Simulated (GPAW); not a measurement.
# Electron transmission: In chain with one Zn atom in line

The transmission of an In chain with one Zn atom in line, at zero bias (PBE in GPAW, DZP basis). The grey steps count the channels that the perfect lead has open at each energy, the most that could pass. The atoms stand where they were built, without relaxation. Spin–orbit coupling is left out. Both spins are treated alike.

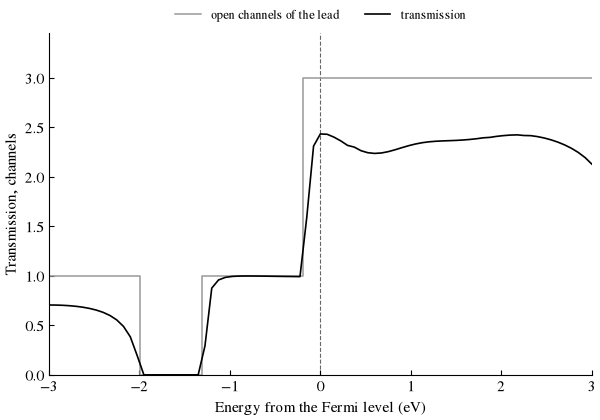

At the Fermi level the lead offers three channels for each spin, of which 2.43 get through. That makes a conductance of 2.43 G₀ (G₀ = 2e²/h) at low temperature; averaged over the energies that count at 300 K it is 2.39 G₀. From −1.1 to −0.2 eV over 95 % of what the lead offers passes. The leads are straight, evenly spaced chains, which a free chain of such atoms needn't be.

Unless a measurement is named, the values are calculated.

Measured cost: 40 s on 1 thread of Arm Neoverse V2, shared host (GPAW, transmission, PBE, LCAO, ZnIn10, 11 atoms, k-mesh 1×1×3, basis dzp, transverse mesh 1×1).
